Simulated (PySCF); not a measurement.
**C3HF3: geometry relaxation (part 1 of 2)**

C3HF3, SMILES C#CC(F)(F)F, computed with HF/SBKJC, RHF, core potentials sbkjc, SMD solvent water (PySCF 2.14.0).

The atoms were displaced at random from an optimised geometry. Figures and captions count atoms from 1; the log counts them from 0 in places.

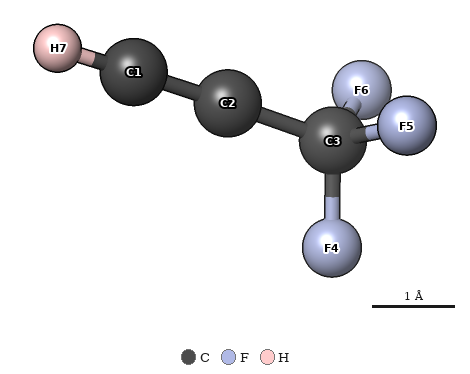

*The input geometry (ball-and-stick view, seen at a tilt; atoms are numbered from 1 in the order of the input).*

Bond lengths as drawn: C–C 1.29 to 1.45 Å, C–F 1.28 to 1.32 Å and C–H 1.04 Å.

**The input (input.py)**
```python
from pyscf import gto, scf, solvent
from pyscf.geomopt.geometric_solver import kernel as optimise

system = gto.Mole()
system.atom = '''
C      2.404125    -2.357473     0.135314
C      0.675793    -0.634084     0.097482
C     -1.294375     1.269184     0.029051
F     -3.448556     0.275010    -0.744437
F     -0.739828     2.934896    -1.695874
F     -1.567144     2.384035     2.156746
H      3.788544    -3.765635     0.124293
'''
system.max_memory = 1860
system.verbose = 3
system.ecp = {'C': 'sbkjc', 'F': 'sbkjc'}
system.unit = 'bohr'
system.basis = 'sbkjc'
system.build()

mf = scf.RHF(system)
mf = mf.SMD()
mf.with_solvent.solvent = 'water'
converged, mol_eq = optimise(mf, maxsteps=50, convergence_set='GAU_LOOSE', coordsys='dlc')
print('converged:', converged)
print(mol_eq.tostring())

mf.reset(mol_eq)
system = mol_eq
mf.kernel()
energy = mf.e_tot
print('Final energy', energy)
dip = mf.dip_moment()
pop, q = mf.mulliken_pop()
```

Run on 1 thread of Intel Xeon @ 2.50GHz (Skylake/Cascade Lake), 189 GiB of memory available, shared host.

Command:
```bash
OMP_NUM_THREADS=1 python input.py
```

**The program's output**
```
#|     Arguments passed to driver run_optimizer():      |#
convergence_set           GAU_LOOSE
coordsys                  dlc
customengine              <pyscf.geomopt.geometric_solver.PySCFEngine object>
maxiter                   50
----------------------------------------------------------
Custom engine selected.
Bonds will be generated from interatomic distances less than 1.20 times sum of covalent radii
15 internal coordinates being used (instead of 21 Cartesians)
Internal coordinate system (atoms numbered from 1):
Distance 1-2
Distance 1-7
Distance 2-3
Distance 3-4
Distance 3-5
Distance 3-6
Angle 2-3-4
Angle 2-3-5
Angle 2-3-6
Angle 4-3-5
Angle 4-3-6
Angle 5-3-6
LinearAngleX 2-1-7
LinearAngleY 2-1-7
LinearAngleX 1-2-3
LinearAngleY 1-2-3
<class 'geometric.internal.Distance'> : 6
<class 'geometric.internal.Angle'> : 6
<class 'geometric.internal.LinearAngle'> : 4
> ===== Optimization Info: ====
> Job type: Energy minimization
> Maximum number of optimization cycles: 50
> Initial / maximum trust radius (Angstrom): 0.100 / 0.300
> Convergence Criteria:
> Will converge when all 5 criteria are reached:
>  |Delta-E| < 1.00e-06
>  RMS-Grad  < 1.70e-03
>  Max-Grad  < 2.50e-03
>  RMS-Disp  < 6.70e-03
>  Max-Disp  < 1.00e-02
> === End Optimization Info ===

Geometry optimization cycle 1
Cartesian coordinates (Angstrom)
 Atom        New coordinates             dX        dY        dZ
   C   1.272208  -1.247521   0.071605   -0.000000  0.000000  0.000000
   C   0.357614  -0.335543   0.051585    0.000000  0.000000 -0.000000
   C  -0.684954   0.671623   0.015373    0.000000  0.000000  0.000000
   F  -1.824897   0.145529  -0.393939    0.000000  0.000000  0.000000
   F  -0.391500   1.553080  -0.897418    0.000000 -0.000000  0.000000
   F  -0.829297   1.261577   1.141301    0.000000  0.000000  0.000000
   H   2.004811  -1.992688   0.065773    0.000000  0.000000  0.000000
converged SCF energy = -88.3857403412822
--------------- SMDRHF_Scanner (+SMD) gradients ---------------
         x                y                z
0 C     0.1091962179    -0.1079386971     0.0031129247
1 C    -0.1208096121     0.1251777127    -0.0090502614
2 C    -0.0407101319     0.0628593332     0.0302544813
3 F     0.0653629735     0.0272698225     0.0060628978
4 F    -0.0212003343    -0.0724120846     0.0577589637
5 F     0.0211877501    -0.0470701130    -0.0874835435
6 H    -0.0130268632     0.0121140263    -0.0006554624
----------------------------------------------
cycle 1: E = -88.3857403413  dE = -88.3857  norm(grad) = 0.291841
Step    0 : Gradient = 1.103e-01/1.742e-01 (rms/max) Energy = -88.3857403413
Hessian Eigenvalues: 1.60000e-01 1.60000e-01 2.50000e-01 ... 6.65286e-01 6.95409e-01 7.32879e-01

Geometry optimization cycle 2
Cartesian coordinates (Angstrom)
 Atom        New coordinates             dX        dY        dZ
   C   1.250208  -1.237834   0.071368   -0.022000  0.009687 -0.000237
   C   0.413047  -0.395313   0.030807    0.055433 -0.059770 -0.020778
   C  -0.655906   0.659469  -0.030916    0.029048 -0.012154 -0.046289
   F  -1.881333   0.110077  -0.347477   -0.056436 -0.035452  0.046462
   F  -0.377470   1.661838  -0.933648    0.014030  0.108758 -0.036230
   F  -0.847462   1.253190   1.168869   -0.018165 -0.008387  0.027568
   H   2.002901  -1.995369   0.095277   -0.001910 -0.002681  0.029504
converged SCF energy = -88.4113527234542
--------------- SMDRHF_Scanner (+SMD) gradients ---------------
         x                y                z
0 C    -0.0704566268     0.0707783665    -0.0024122049
1 C     0.0824715432    -0.0857187938     0.0081065810
2 C    -0.0186927877     0.0298404443     0.0037382391
3 F    -0.0012276504    -0.0031999435     0.0091317205
4 F     0.0040304055     0.0057807701    -0.0005760259
5 F    -0.0005679496    -0.0129792718    -0.0173807639
6 H     0.0044430659    -0.0045015718    -0.0006075460
----------------------------------------------
cycle 2: E = -88.4113527235  dE = -0.0256124  norm(grad) = 0.16157
Step    1 : Displace = 6.842e-02/1.156e-01 (rms/max) Trust = 1.000e-01 (=) Grad = 6.107e-02/1.192e-01 (rms/max) E (change) = -88.4113527235 (-2.561e-02) Quality = 0.706
Hessian Eigenvalues: 1.59914e-01 1.60006e-01 2.47561e-01 ... 6.38945e-01 6.99213e-01 1.03276e+00

Geometry optimization cycle 3
Cartesian coordinates (Angstrom)
 Atom        New coordinates             dX        dY        dZ
   C   1.268427  -1.254719   0.066188    0.018219 -0.016885 -0.005180
   C   0.394753  -0.383652   0.032103   -0.018294  0.011661  0.001296
   C  -0.661755   0.652338  -0.014165   -0.005849 -0.007131  0.016751
   F  -1.888482   0.121702  -0.375648   -0.007148  0.011625 -0.028171
   F  -0.384043   1.643367  -0.934151   -0.006573 -0.018470 -0.000503
   F  -0.847324   1.281811   1.188550    0.000137  0.028621  0.019681
   H   2.022409  -2.004790   0.091403    0.019508 -0.009421 -0.003874
converged SCF energy = -88.4159768836863
--------------- SMDRHF_Scanner (+SMD) gradients ---------------
         x                y                z
0 C     0.0167410627    -0.0168528821     0.0009066236
1 C    -0.0101659530     0.0097663962    -0.0011901761
2 C    -0.0056108314     0.0105144026     0.0063895696
3 F    -0.0038605681    -0.0035196349    -0.0017718123
4 F     0.0014249400     0.0017577014    -0.0020415137
5 F     0.0009685093    -0.0011330810    -0.0021508115
6 H     0.0005028406    -0.0005329022    -0.0001418798
----------------------------------------------
cycle 3: E = -88.4159768837  dE = -0.00462416  norm(grad) = 0.0315473
Step    2 : Displace = 2.546e-02/3.478e-02 (rms/max) Trust = 1.000e-01 (=) Grad = 1.192e-02/2.377e-02 (rms/max) E (change) = -88.4159768837 (-4.624e-03) Quality = 0.815
Hessian Eigenvalues: 1.59818e-01 1.60001e-01 2.43248e-01 ... 6.37069e-01 6.88300e-01 1.31203e+00

Geometry optimization cycle 4
Cartesian coordinates (Angstrom)
 Atom        New coordinates             dX        dY        dZ
   C   1.259136  -1.244566   0.065062   -0.009291  0.010153 -0.001126
   C   0.390894  -0.382510   0.031033   -0.003859  0.001142 -0.001070
   C  -0.655186   0.641946  -0.014478    0.006570 -0.010392 -0.000313
   F  -1.883018   0.125887  -0.377086    0.005463  0.004185 -0.001438
   F  -0.381488   1.632215  -0.932357    0.002555 -0.011153  0.001794
   F  -0.840064   1.274778   1.189304    0.007260 -0.007033  0.000754
   H   2.013712  -1.991693   0.092803   -0.008698  0.013097  0.001400
converged SCF energy = -88.4164271949305
--------------- SMDRHF_Scanner (+SMD) gradients ---------------
         x                y                z
0 C     0.0009902520    -0.0011818460     0.0001131784
1 C    -0.0016896673     0.0020967132    -0.0009785566
2 C     0.0011430656     0.0014210794     0.0046968957
3 F    -0.0005556955    -0.0004139759    -0.0016035629
4 F    -0.0004662468    -0.0012620174     0.0001138939
5 F     0.0007525321    -0.0008167568    -0.0022852560
6 H    -0.0001742401     0.0001568035    -0.0000565926
----------------------------------------------
cycle 4: E = -88.4164271949  dE = -0.000450311  norm(grad) = 0.00688291
Step    3 : Displace = 1.131e-02/1.578e-02 (rms/max) Trust = 1.414e-01 (+) Grad = 2.601e-03/5.039e-03 (rms/max) E (change) = -88.4164271949 (-4.503e-04) Quality = 1.004
Hessian Eigenvalues: 1.59699e-01 1.60001e-01 2.34824e-01 ... 6.38688e-01 6.76794e-01 1.23235e+00

Geometry optimization cycle 5
Cartesian coordinates (Angstrom)
 Atom        New coordinates             dX        dY        dZ
   C   1.259487  -1.245086   0.065456    0.000351 -0.000520  0.000394
   C   0.390864  -0.384403   0.028837   -0.000030 -0.001893 -0.002195
   C  -0.654991   0.641230  -0.019866    0.000195 -0.000716 -0.005388
   F  -1.885679   0.127795  -0.372149   -0.002661  0.001908  0.004937
   F  -0.381252   1.637342  -0.932401    0.000236  0.005127 -0.000044
   F  -0.839468   1.270491   1.188220    0.000597 -0.004287 -0.001084
   H   2.015024  -1.991312   0.096183    0.001313  0.000381  0.003380
converged SCF energy = -88.4164582762497
--------------- SMDRHF_Scanner (+SMD) gradients ---------------
         x                y                z
0 C    -0.0001792031    -0.0000408537     0.0000347421
1 C    -0.0001145304     0.0003149303     0.0001711803
2 C     0.0010285275     0.0005132790     0.0016549347
3 F    -0.0007369445    -0.0002245230     0.0002656263
4 F     0.0000739765     0.0004549589    -0.0001340305
5 F    -0.0000134786    -0.0011088913    -0.0019330015
6 H    -0.0000583473     0.0000910998    -0.0000594514
----------------------------------------------
cycle 5: E = -88.4164582762  dE = -3.10813e-05  norm(grad) = 0.00318006
Step    4 : Displace = 4.362e-03/5.915e-03 (rms/max) Trust = 2.000e-01 (+) Grad = 1.202e-03/2.229e-03 (rms/max) E (change) = -88.4164582762 (-3.108e-05) Quality = 0.952
Hessian Eigenvalues: 1.59058e-01 1.59998e-01 2.26265e-01 ... 5.89590e-01 7.23509e-01 1.25692e+00

Geometry optimization cycle 6
Cartesian coordinates (Angstrom)
 Atom        New coordinates             dX        dY        dZ
   C   1.259696  -1.245179   0.065091    0.000209 -0.000093 -0.000366
   C   0.390165  -0.385662   0.028386   -0.000699 -0.001259 -0.000451
   C  -0.655974   0.640800  -0.020041   -0.000983 -0.000430 -0.000175
   F  -1.886251   0.128853  -0.373206   -0.000572  0.001058 -0.001057
   F  -0.381008   1.636514  -0.932496    0.000244 -0.000828 -0.000095
   F  -0.838775   1.271452   1.189934    0.000693  0.000961  0.001714
   H   2.016132  -1.990720   0.096612    0.001108  0.000592  0.000429
converged SCF energy = -88.4164663336664
--------------- SMDRHF_Scanner (+SMD) gradients ---------------
         x                y                z
0 C    -0.0005905930     0.0003916338    -0.0000381310
1 C     0.0006884514    -0.0004508721     0.0000508038
2 C     0.0002605848     0.0002383884     0.0007755725
3 F    -0.0004828346    -0.0001921365    -0.0000556658
4 F     0.0000607305     0.0003036507    -0.0002303897
5 F     0.0000020199    -0.0002751611    -0.0004874632
6 H     0.0000616410    -0.0000155032    -0.0000147266
----------------------------------------------
cycle 6: E = -88.4164663337  dE = -8.05742e-06  norm(grad) = 0.0016277
Step    5 : Displace = 1.366e-03/2.084e-03 (rms/max) Trust = 2.828e-01 (+) Grad = 6.152e-04/8.522e-04 (rms/max) E (change) = -88.4164663337 (-8.057e-06) Quality = 1.249
Hessian Eigenvalues: 1.57503e-01 1.59991e-01 1.95685e-01 ... 6.23579e-01 6.77269e-01 1.25033e+00

Geometry optimization cycle 7
Cartesian coordinates (Angstrom)
 Atom        New coordinates             dX        dY        dZ
   C   1.259832  -1.245077   0.065003    0.000137  0.000102 -0.000087
   C   0.389177  -0.386360   0.028017   -0.000988 -0.000698 -0.000369
   C  -0.656431   0.640381  -0.020490   -0.000457 -0.000419 -0.000450
   F  -1.886484   0.129767  -0.373397   -0.000233  0.000914 -0.000191
   F  -0.380658   1.635929  -0.932365    0.000350 -0.000585  0.000130
   F  -0.838203   1.271471   1.190567    0.000572  0.000019  0.000632
   H   2.016751  -1.990054   0.096946    0.000619  0.000666  0.000334
converged SCF energy = -88.4164679330494
```

Run time: the PySCF run behind this (7 atoms in its input) took 5.1 min of wall time on one thread of Intel Xeon at 2.5 GHz (Skylake/Cascade Lake). The machine was shared with other jobs.
